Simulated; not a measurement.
# NaCl (001) on SrIrO3(001): work function and capacitance, part 2 of 5

Aim: how a film of NaCl (001) changes the work function of SrIrO3(001), and how thick it looks to a field.

Plane-wave DFT, PBE, built-in PAW.

So far, work function, upper face (eV): step 2 (the bare metal) 5.87.

## (3) Film on the metal, relaxed, 17 atoms, units 1

System of this step: 1 unit of NaCl (001) on SrIrO3(001). The cell holds 17 atoms: 3 Sr, 9 O, 3 Ir, 1 Na and 1 Cl. Its edges and angles: a = 3.988 Å, b = 3.988 Å, c = 30.351 Å, α = 90.0°, β = 90.0°, γ = 90.0°. Regions: metal, 15 atoms (3 Sr, 9 O and 3 Ir); film, 2 atoms (1 Na and 1 Cl). Vacuum lies along c.

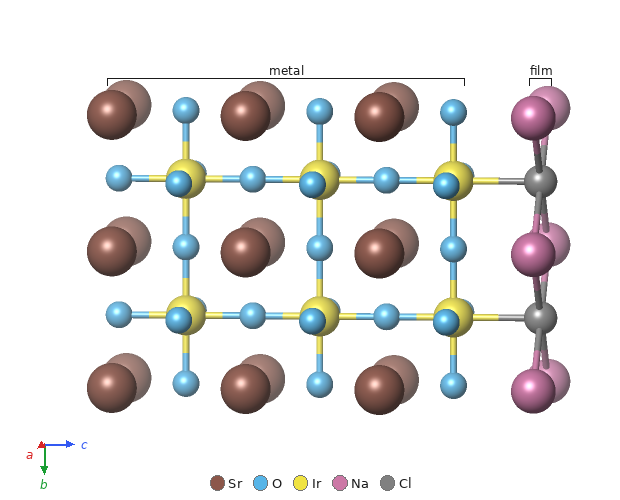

The cell of this step (strontium brown, oxygen blue, iridium yellow, sodium pink, chlorine grey). 1×2×1 cells are drawn. Some periodic images of atoms are drawn too.

The structure is relaxed first, because levels and dipoles at a surface follow the positions of the outer atoms.

input.yaml

```yaml
crystal:
  lattice:
    - [3.98808225, 0.0, 0.0]
    - [0.0, 3.98808225, 0.0]
    - [0.0, 0.0, 30.3509904841]
  atoms:
    - { symbol: Sr, position: [0.0, 0.0, 0.296530685] }
    - { symbol: O, position: [0.5, 0.5, 0.296530685] }
    - { symbol: Ir, position: [0.5, 0.5, 0.3611051212] }
    - { symbol: O, position: [0.0, 0.5, 0.3611051212] }
    - { symbol: O, position: [0.5, 0.0, 0.3611051212] }
    - { symbol: Sr, position: [0.0, 0.0, 0.4256795573] }
    - { symbol: O, position: [0.5, 0.5, 0.4256795573] }
    - { symbol: Ir, position: [0.5, 0.5, 0.4902539935] }
    - { symbol: O, position: [0.0, 0.5, 0.4902539935] }
    - { symbol: O, position: [0.5, 0.0, 0.4902539935] }
    - { symbol: Sr, position: [0.0, 0.0, 0.5548284296] }
    - { symbol: O, position: [0.5, 0.5, 0.5548284296] }
    - { symbol: Ir, position: [0.5, 0.5, 0.6194028657] }
    - { symbol: O, position: [0.0, 0.5, 0.6194028657] }
    - { symbol: O, position: [0.5, 0.0, 0.6194028657] }
    - { symbol: Na, position: [0.0, 0.0, 0.703469315] }
    - { symbol: Cl, position: [0.5, 0.5, 0.703469315] }
kpoints:
  mp_grid: { grid: [8, 8, 1] }
hamiltonian:
  xc: pbe
scf:
  occupations: { method: fermi_dirac, width: 0.1 }
  convergence: { dr2_threshold: 1.0e-09 }
efield:
  axis: 3
  dipole_correction: true
  ramp_position: 0.97
  ramp_width: 0.06
relax:
  f_tol: 0.01
  max_steps: 90
  constraints: [{ sites: [0, 1, 2, 3, 4] }]
output:
  write_potential: true
  write_density: true
  volumetric_format: npy
```

Started as:

```console
dft run input.yaml --threads 4 --pin off --max-ram 12288MiB --backend cpu --events-out ev --progress --plain --runs-dir out
```

Numbers of over 12 decimals in the logs are rounded to 6 here.

The program printed:

```text
[...]
Crystal: 17 atoms, lattice volume = 482.726 Å³
Basis set: ecut = 420 eV, 9429 PW (Γ), exchange–correlation on 54×54×432 points (8 copies of the dense FFT grid, shifted against one another)
Bands: 93, of which v1, the nominal top of the filled ones, is band 76 counted from 1 (75 counted from 0)
Symmetry: 8 space group operations
[...]
k-points: 15 of 64
[...]
SCF iter   1: F=—  HF=-54113.360691 eV  |F-HF|=—  |Δ(HF+E_count)|=         —  Δρ=1.14e-2  dr2=7.09e0  ethr=1.77e-3  p=-0.030 e·Å  D=-1.13e-2 V/Å  ΔV_dip=0.34 eV  dr2_dipole=2.35e0  V_vac-E_F(+/−)=2.31/1.96 eV  ⟨swp⟩=9.7  Hψ=7093  notcnv=0  defer=47
[...]
SCF iter  14: F=-54113.269701 eV  HF=-54113.269701 eV  |F-HF|=8.44e-10  |Δ(HF+E_count)|=   4.23e-9  Δρ=2.52e-7  dr2=4.81e-10  ethr=1.00e-12  p=-0.047 e·Å  D=-1.76e-2 V/Å  ΔV_dip=0.53 eV  dr2_dipole=4.23e-13  V_vac-E_F(+/−)=2.10/1.56 eV  ⟨swp⟩=8.2  Hψ=8360  notcnv=0
SCF 1 converged in 14 iterations: F = -54113.269701 eV  dr2 = 4.81e-10
[...]
relax step   1: F+E_penalty+E_count = -54113.26970103 eV  Δ(F+E_penalty+E_count) = +0.000e0 eV  max|allowed force component| = 9.321e-1 eV/Å  Δτ_max = 0.0000 Å  (14 SCF iters, accepted)
[...]
SCF iter  14: F=-54113.524706 eV  HF=-54113.524706 eV  |F-HF|=1.02e-10  |Δ(HF+E_count)|=   1.28e-9  Δρ=1.73e-7  dr2=2.34e-10  ethr=1.00e-12  p=-0.100 e·Å  D=-3.76e-2 V/Å  ΔV_dip=1.14 eV  dr2_dipole=2.73e-11  V_vac-E_F(+/−)=2.72/1.58 eV  ⟨swp⟩=8.3  Hψ=8365  notcnv=0
SCF 2 converged in 14 iterations: F = -54113.524706 eV  dr2 = 2.34e-10
relax step   2: F+E_penalty+E_count = -54113.52470621 eV  Δ(F+E_penalty+E_count) = -2.550e-1 eV  max|allowed force component| = 9.841e-1 eV/Å  Δτ_max = 0.1950 Å  (14 SCF iters, accepted)
[...]
SCF iter  14: F=-54113.757664 eV  HF=-54113.757664 eV  |F-HF|=5.24e-10  |Δ(HF+E_count)|=  1.67e-10  Δρ=2.44e-7  dr2=4.39e-10  ethr=1.00e-12  p=-0.130 e·Å  D=-4.87e-2 V/Å  ΔV_dip=1.48 eV  dr2_dipole=1.17e-11  V_vac-E_F(+/−)=3.07/1.59 eV  ⟨swp⟩=8.2  Hψ=8470  notcnv=0
SCF 3 converged in 14 iterations: F = -54113.757664 eV  dr2 = 4.39e-10
[...]
relax step   3: F+E_penalty+E_count = -54113.75766365 eV  Δ(F+E_penalty+E_count) = -2.330e-1 eV  max|allowed force component| = 8.178e-1 eV/Å  Δτ_max = 0.1952 Å  (14 SCF iters, accepted)
[...]
relax step   4: F+E_penalty+E_count = -54113.93771857 eV  Δ(F+E_penalty+E_count) = -1.801e-1 eV  max|allowed force component| = 5.772e-1 eV/Å  Δτ_max = 0.1912 Å  (14 SCF iters, accepted)
[...]
relax step   5: F+E_penalty+E_count = -54113.99337505 eV  Δ(F+E_penalty+E_count) = -5.566e-2 eV  max|allowed force component| = 4.594e-1 eV/Å  Δτ_max = 0.1973 Å  (14 SCF iters, accepted)
[...]
relax step   6: F+E_penalty+E_count = -54114.00268905 eV  Δ(F+E_penalty+E_count) = -9.314e-3 eV  max|allowed force component| = 2.802e-1 eV/Å  Δτ_max = 0.0287 Å  (13 SCF iters, accepted)
[...]
relax step   7: F+E_penalty+E_count = -54114.00689867 eV  Δ(F+E_penalty+E_count) = -4.210e-3 eV  max|allowed force component| = 7.808e-2 eV/Å  Δτ_max = 0.0248 Å  (12 SCF iters, accepted)
[...]
relax step   8: F+E_penalty+E_count = -54114.00754033 eV  Δ(F+E_penalty+E_count) = -6.417e-4 eV  max|allowed force component| = 2.217e-2 eV/Å  Δτ_max = 0.0111 Å  (11 SCF iters, accepted)
SCF iter   1: F=—  HF=-54114.005436 eV  |F-HF|=—  |Δ(HF+E_count)|=         —  Δρ=4.07e-4  dr2=3.07e-3  ethr=4.23e-5  p=-0.229 e·Å  D=-8.59e-2 V/Å  ΔV_dip=2.61 eV  dr2_dipole=6.12e-5  V_vac-E_F(+/−)=4.16/1.55 eV  ⟨swp⟩=1.3  Hψ=1743  notcnv=0  defer=80
[...]
SCF iter  11: F=-54114.007638 eV  HF=-54114.007638 eV  |F-HF|=1.67e-10  |Δ(HF+E_count)|=  2.55e-10  Δρ=1.18e-7  dr2=9.53e-11  ethr=1.00e-12  p=-0.228 e·Å  D=-8.55e-2 V/Å  ΔV_dip=2.59 eV  dr2_dipole=7.91e-14  V_vac-E_F(+/−)=4.15/1.55 eV  ⟨swp⟩=8.5  Hψ=8383  notcnv=0
SCF 9 converged in 11 iterations: F = -54114.007638 eV  dr2 = 9.53e-11
relax step   9: F+E_penalty+E_count = -54114.00763769 eV  Δ(F+E_penalty+E_count) = -9.736e-5 eV  max|allowed force component| = 6.390e-3 eV/Å  Δτ_max = 0.0045 Å  (11 SCF iters, accepted)
NSCF: frozen V_eff on 15 k-points
[...]
SCF converged after 11 iterations
Free energy (F): -54114.007638 eV
[...]
Internal energy: -54113.622935 eV  (E = F + TS)
E sigma→0 (E₀):  -54113.815286 eV
Entropy (-TS):   -0.384703 eV (-22.630 meV/atom)
Fermi energy:    3.984558 eV
Dipole field:    D = -0.085464 V/Å  (p = -0.227993 e·Å, saw-weighted, corrected)
Work function:   Φ+ = 4.1457 eV   Φ− = 1.5516 eV
[...]
--- Forces (eV/Å), atoms counted from 1 ---
  atom   1  Sr     0.00000000     0.00000000     1.59867175
  atom   2  O      0.00000000     0.00000000    -1.66719863
  atom   3  Ir     0.00000000     0.00000000     0.72549765
  atom   4  O      0.00000000     0.00000000    -0.32698587
  atom   5  O     -0.00000000     0.00000000    -0.32698587
  atom   6  Sr     0.00000000     0.00000000    -0.00334228
  atom   7  O     -0.00000000     0.00000000     0.00000650
  atom   8  Ir    -0.00000000     0.00000000     0.00639009
  atom   9  O     -0.00000000     0.00000000    -0.00169379
  atom  10  O      0.00000000     0.00000000    -0.00169379
  atom  11  Sr    -0.00000000     0.00000000     0.00217708
  atom  12  O     -0.00000000     0.00000000     0.00352091
  atom  13  Ir     0.00000000     0.00000000    -0.00146908
  atom  14  O     -0.00000000     0.00000000    -0.00243006
  atom  15  O     -0.00000000     0.00000000    -0.00243006
  atom  16  Na    -0.00000000     0.00000000     0.00055434
  atom  17  Cl    -0.00000000     0.00000000    -0.00255435
  max |Σ_I F_I| component: 3.45e-5 eV/Å
--- Band table (eV; the first three rows and the last of 15) ---
  k-point 0: bands = [... 72 lower, 2.3705, 3.0335, 3.0335, 3.7131, 3.7346, 3.7346, 3.7610, 4.0329, ... 13 higher]
  k-point 1: bands = [... 72 lower, 2.3824, 2.9289, 3.0205, 3.6704, 3.7175, 4.0910, 4.2630, 4.3137, ... 13 higher]
  k-point 2: bands = [... 72 lower, 2.9470, 3.0705, 3.1094, 3.6746, 3.6819, 4.2453, 4.6143, 4.7856, ... 13 higher]
  k-point 14: bands = [... 72 lower, 4.3157, 4.3790, 4.3790, 4.4530, 4.5837, 5.3240, 7.0676, 7.2018, ... 13 higher]
--- Relaxed structure (9 steps of the walk, 9 accepted, 0 SCFs on fresh bases) ---
  F+E_penalty+E_count = -54114.00763769 eV   max|allowed force component| = 6.390e-3 eV/Å
  atoms:
    - { symbol: Sr, position: [0.0, 0.0, 0.296530685] }
    - { symbol: O, position: [0.5, 0.5, 0.296530685] }
    - { symbol: Ir, position: [0.5, 0.5, 0.361105] }
    - { symbol: O, position: [0.0, 0.5, 0.361105] }
    - { symbol: O, position: [0.5, 0.0, 0.361105] }
    - { symbol: Sr, position: [0, 0.0, 0.429529] }
    - { symbol: O, position: [0.5, 0.5, 0.428603] }
    - { symbol: Ir, position: [0.5, 0.5, 0.494932] }
    - { symbol: O, position: [0, 0.5, 0.491251] }
    - { symbol: O, position: [0.5, 0.0, 0.491251] }
    - { symbol: Sr, position: [0, 0.0, 0.562423] }
    - { symbol: O, position: [0.5, 0.5, 0.560501] }
    - { symbol: Ir, position: [0.5, 0.5, 0.629424] }
    - { symbol: O, position: [0, 0.5, 0.620246] }
    - { symbol: O, position: [0.5, 0.0, 0.620246] }
    - { symbol: Na, position: [0, 0.0, 0.677784] }
    - { symbol: Cl, position: [0.5, 0.5, 0.706849] }
```

The job ended after 3.6 min (4 threads of Arm Neoverse V1, shared host; peak memory 1.5 GiB; 14 min of CPU time).

Step by step:

| step | energy less that of the first step (eV) | largest force component (eV/Å) |
| --- | --- | --- |
| 1 | 0.0000 | 0.9321 |
| 2 | -0.2550 | 0.9841 |
| 3 | -0.4880 | 0.8178 |
| 4 | -0.6680 | 0.5772 |
| 5 | -0.7237 | 0.4594 |
| 6 | -0.7330 | 0.2802 |
| 7 | -0.7372 | 0.0781 |
| 8 | -0.7378 | 0.0222 |
| 9 | -0.7379 | 0.0064 |

Forces are held to the 8 operations that the run works with; a distortion that breaks them can't arise in this run.

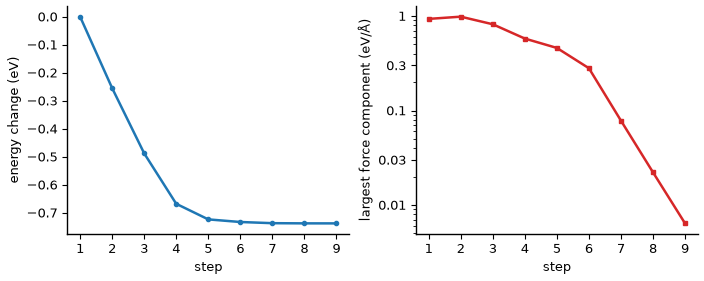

Energy and largest force along the relaxation.

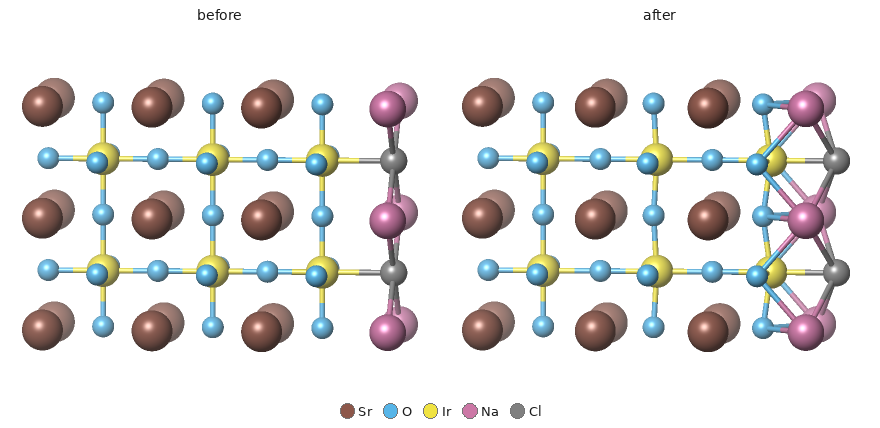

The structure before and after the relaxation, drawn at the same scale.

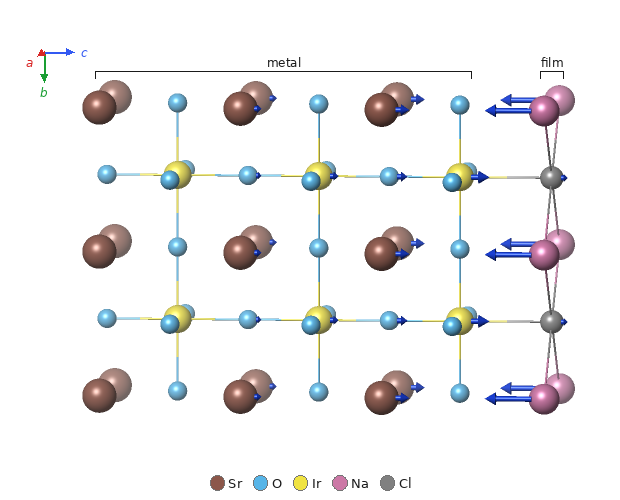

Displacements in the relaxation, exaggerated; the longest in the cell stands for 0.78 Å. 1×2×1 cells are drawn. Some periodic images of atoms are drawn too.

The atoms that moved most (Å):

| atom | dx | dy | dz | length |
| --- | --- | --- | --- | --- |
| Na16 | 0.000 | 0.000 | -0.780 | 0.780 |
| Ir13 | 0.000 | 0.000 | 0.304 | 0.304 |
| Sr11 | 0.000 | 0.000 | 0.231 | 0.231 |
| O12 | 0.000 | 0.000 | 0.172 | 0.172 |
| Ir8 | 0.000 | 0.000 | 0.142 | 0.142 |
| Sr6 | 0.000 | 0.000 | 0.117 | 0.117 |
| Cl17 | 0.000 | 0.000 | 0.103 | 0.103 |
| O7 | 0.000 | 0.000 | 0.089 | 0.089 |

This step gave:

- energy at zero smearing: -54113.8153 eV
- work function, upper face: 4.146 eV
- work function, lower face: 1.552 eV
- dipole along the normal: -0.2280 e·Å
- step between the vacuum levels: 2.594 eV

Running mean over 3.92 and then 2.82 Å of the planar mean; the ramp of the sawtooth is left out. Electron's electrostatic potential energy less the Fermi level against z:

| z (Å) | electron's electrostatic potential energy less the Fermi level (eV) |
| --- | --- |
| 5.0 | 1.41 |
| 7.5 | -2.32 |
| 10.0 | -7.64 |
| 12.5 | -8.01 |
| 15.0 | -7.96 |
| 17.5 | -7.80 |
| 20.0 | -5.43 |
| 22.5 | 0.783 |
| 25.0 | 4.03 |

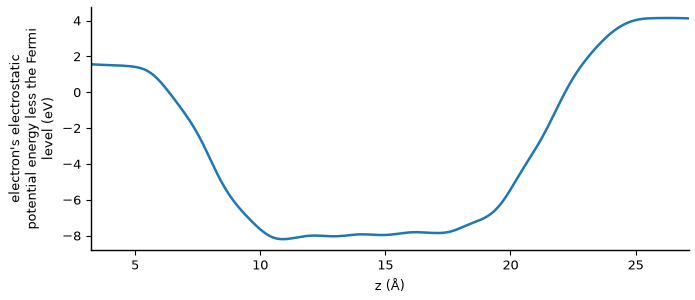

Electron's electrostatic potential energy less the Fermi level against z.

The relaxation took 9 steps and lowered the energy by 0.74 eV; the largest force on the free atoms ends at 0.0064 eV/Å.

The work function is now 4.15 eV, -1.72 eV from the bare metal.

## (4) Single point, 17 atoms, units 1, field 0.1 V/Å

A sawtooth potential applies the field, turning back in the middle of the vacuum. With the dipole correction the typed value is the field outside the slab. The induced dipole is small, so the SCF threshold is tight.

input.yaml

```yaml
crystal:
  lattice:
    - [3.98808225, 0.0, 0.0]
    - [0.0, 3.98808225, 0.0]
    - [0.0, 0.0, 30.3509904841]
  atoms:
    - { symbol: Sr, position: [0.0, 0.0, 0.296530685] }
    - { symbol: O, position: [0.5, 0.5, 0.296530685] }
    - { symbol: Ir, position: [0.5, 0.5, 0.3611051212] }
    - { symbol: O, position: [0.0, 0.5, 0.3611051212] }
    - { symbol: O, position: [0.5, 0.0, 0.3611051212] }
    - { symbol: Sr, position: [0.0, 0.0, 0.429528531] }
    - { symbol: O, position: [0.5, 0.5, 0.4286026745] }
    - { symbol: Ir, position: [0.5, 0.5, 0.4949318999] }
    - { symbol: O, position: [0.0, 0.5, 0.491251479] }
    - { symbol: O, position: [0.5, 0.0, 0.491251479] }
    - { symbol: Sr, position: [0.0, 0.0, 0.5624234709] }
    - { symbol: O, position: [0.5, 0.5, 0.5605013746] }
    - { symbol: Ir, position: [0.5, 0.5, 0.6294237579] }
    - { symbol: O, position: [0.0, 0.5, 0.620246306] }
    - { symbol: O, position: [0.5, 0.0, 0.620246306] }
    - { symbol: Na, position: [0.0, 0.0, 0.6777839449] }
    - { symbol: Cl, position: [0.5, 0.5, 0.7068489752] }
kpoints:
  mp_grid: { grid: [8, 8, 1] }
hamiltonian:
  xc: pbe
scf:
  occupations: { method: fermi_dirac, width: 0.1 }
  convergence: { dr2_threshold: 1.0e-10 }
efield:
  axis: 3
  dipole_correction: true
  ramp_position: 0.97
  ramp_width: 0.06
  amplitude: 0.1
output:
  write_potential: true
  write_density: true
  volumetric_format: npy
```

The program printed:

```text
[...]
Crystal: 17 atoms, lattice volume = 482.726 Å³
Basis set: ecut = 420 eV, 9429 PW (Γ)
Bands: 93, of which v1, the nominal top of the filled ones, is band 76 counted from 1 (75 counted from 0)
Symmetry: 8 space group operations
[...]
k-points: 15 of 64
[...]
SCF iter   1: F=—  HF=-54128.033178 eV  |F-HF|=—  |Δ(HF+E_count)|=         —  Δρ=1.05e-1  dr2=5.77e1  ethr=3.10e-3  p=0.133 e·Å  D=5.00e-2 V/Å  ΔV_dip=-1.52 eV  dr2_dipole=4.99e-1  V_vac-E_F(+/−)=7.94/6.67 eV  ⟨swp⟩=9.9  Hψ=7094  notcnv=0  defer=45
[...]
SCF iter  26: F=-54113.991161 eV  HF=-54113.991161 eV  |F-HF|=6.55e-11  |Δ(HF+E_count)|=  2.26e-10  Δρ=8.86e-8  dr2=6.95e-11  ethr=1.00e-12  p=-0.076 e·Å  D=-2.84e-2 V/Å  ΔV_dip=0.86 eV  dr2_dipole=7.38e-12  V_vac-E_F(+/−)=4.85/1.20 eV  ⟨swp⟩=20.9  Hψ=7018  notcnv=0
WARN: efield: at this solve's end the planar-averaged density reaches 2.86e-5 e/Å³ inside the ramp window [0.9371, 0.0629] (bound 1e-5 e/Å³); by the running means of the window's planes the mean density over a ramp is at most 2.55e-5 e/Å³, which is held to the bound (the quickstart, § The vacuum guard, A window that rings); the window's nearer edge stands 6.99 Å from this solve's nearest atom along the axis. Its free energy, forces, stress, dipole, levels and responses can be off, and this figure does not tell by how much. A short vacuum, a low `basis.ecutwfc` or `basis.ecutrho_ratio` and negative occupations (`scf.occupations.method`) can put density there. [rest of the remark cut]
SCF 1 converged in 26 iterations: F = -54113.991161 eV  dr2 = 6.95e-11
[...]
SCF converged after 26 iterations
Free energy (F): -54113.991161 eV
[...]
Internal energy: -54113.602920 eV  (E = F + TS)
E sigma→0 (E₀):  -54113.797041 eV
Entropy (-TS):   -0.388241 eV (-22.838 meV/atom)
Fermi energy:    3.885917 eV
Dipole field:    D = -0.028444 V/Å  (p = -0.075881 e·Å, saw-weighted, corrected)
Work function:   not extracted (applied field tilts the vacuum); planar V_es + V_field profile in the machine report
[...]
Vacuum region:   at the solve's end the planar-averaged density reaches 2.86e-5 e/Å³ inside the ramp window [0.9371, 0.0629] (bound 1e-5 e/Å³); by the running means of the window's planes the mean density over a ramp is at most 2.55e-5 e/Å³, which is held to the bound (the quickstart, § The vacuum guard, A window that rings)
[...]
--- Band table (eV; the first three rows and the last of 15) ---
  k-point 0: bands = [... 72 lower, 2.2816, 2.9423, 2.9423, 3.6131, 3.6381, 3.6381, 3.6614, 3.8842, ... 13 higher]
  k-point 1: bands = [... 72 lower, 2.2920, 2.8364, 2.9293, 3.5735, 3.6210, 3.9711, 4.1623, 4.1790, ... 13 higher]
  k-point 2: bands = [... 72 lower, 2.8534, 2.9751, 3.0138, 3.5775, 3.5855, 4.1455, 4.5011, 4.6394, ... 13 higher]
  k-point 14: bands = [... 72 lower, 4.2172, 4.2813, 4.2813, 4.3548, 4.4860, 5.2364, 6.9763, 7.1146, ... 13 higher]
```

It took 64 s on 4 threads; peak memory 1.6 GiB; 4.2 min of CPU time.

The column dr2 measures how far the density is from self-consistency, as an energy; F and HF (Harris–Foulkes) agree once it is small.

Numbers from this step:

| Item | Value |
| --- | --- |
| energy at zero smearing | -54113.7970 eV |
| dipole along the normal | -0.07588 e·Å |

The dipole is -0.0759 e·Å.

## (5) Single point, 17 atoms, units 1, field -0.1 V/Å

input.yaml: that of step 4 with these lines changed.

```diff
@@ -35,3 +35,3 @@
   ramp_width: 0.06
-  amplitude: 0.1
+  amplitude: -0.1
 output:
```

The program printed:

```text
[...]
Crystal: 17 atoms, lattice volume = 482.726 Å³
Basis set: ecut = 420 eV, 9429 PW (Γ)
Bands: 93, of which v1, the nominal top of the filled ones, is band 76 counted from 1 (75 counted from 0)
Symmetry: 8 space group operations
[...]
k-points: 15 of 64
[...]
SCF iter   1: F=—  HF=-54128.071163 eV  |F-HF|=—  |Δ(HF+E_count)|=         —  Δρ=1.05e-1  dr2=5.76e1  ethr=3.10e-3  p=-0.133 e·Å  D=-5.00e-2 V/Å  ΔV_dip=1.52 eV  dr2_dipole=3.84e-1  V_vac-E_F(+/−)=6.60/7.88 eV  ⟨swp⟩=10.1  Hψ=7129  notcnv=0  defer=52
[...]
SCF iter  25: F=-54114.036116 eV  HF=-54114.036116 eV  |F-HF|=7.28e-12  |Δ(HF+E_count)|=  1.89e-10  Δρ=1.13e-7  dr2=9.04e-11  ethr=1.00e-12  p=-0.368 e·Å  D=-1.38e-1 V/Å  ΔV_dip=4.19 eV  dr2_dipole=4.07e-14  V_vac-E_F(+/−)=3.38/1.98 eV  ⟨swp⟩=21.1  Hψ=6760  notcnv=0
SCF 1 converged in 25 iterations: F = -54114.036116 eV  dr2 = 9.04e-11
[...]
SCF converged after 25 iterations
Free energy (F): -54114.036116 eV
[...]
Internal energy: -54113.654429 eV  (E = F + TS)
E sigma→0 (E₀):  -54113.845272 eV
Entropy (-TS):   -0.381687 eV (-22.452 meV/atom)
Fermi energy:    4.054929 eV
Dipole field:    D = -0.138037 V/Å  (p = -0.368242 e·Å, saw-weighted, corrected)
Work function:   not extracted (applied field tilts the vacuum); planar V_es + V_field profile in the machine report
[...]
--- Band table (eV; the first three rows and the last of 15) ---
  k-point 0: bands = [... 72 lower, 2.4325, 3.0983, 3.0983, 3.7832, 3.8033, 3.8033, 3.8312, 4.1532, ... 13 higher]
  k-point 1: bands = [... 72 lower, 2.4459, 2.9950, 3.0852, 3.7397, 3.7862, 4.1775, 4.3329, 4.4256, ... 13 higher]
  k-point 2: bands = [... 72 lower, 3.0131, 3.1383, 3.1782, 3.7441, 3.7506, 4.3171, 4.6929, 4.9094, ... 13 higher]
  k-point 14: bands = [... 72 lower, 4.3861, 4.4490, 4.4490, 4.5231, 4.6532, 5.3834, 7.1330, 7.2822, ... 13 higher]
```

Run time: 62 s. Hardware: 4 threads; peak memory 1.6 GiB.

Numbers from this step:

```yaml
energy_at_zero_smearing: -54113.8453 eV
dipole_along_the_normal: -0.3682 e·Å
```

The dipole is -0.368 e·Å.

(Part 2 of 5 ends here.)

[Logs are printed without paths, hosts, clocks, repeated set-up lines and the standing remarks that a program may print on its own settings, such as how far it seeks lower states.]

[Hosts, paths, dates, database ids (printed as entryN), source tags and the programs' standing remarks are cut or masked in the printed files.]

[Maps of the electrostatic potential energy from the program leave out the sawtooth potential of an applied field or a dipole correction, so their vacuum need not be flat; planar profiles and work functions include it.]
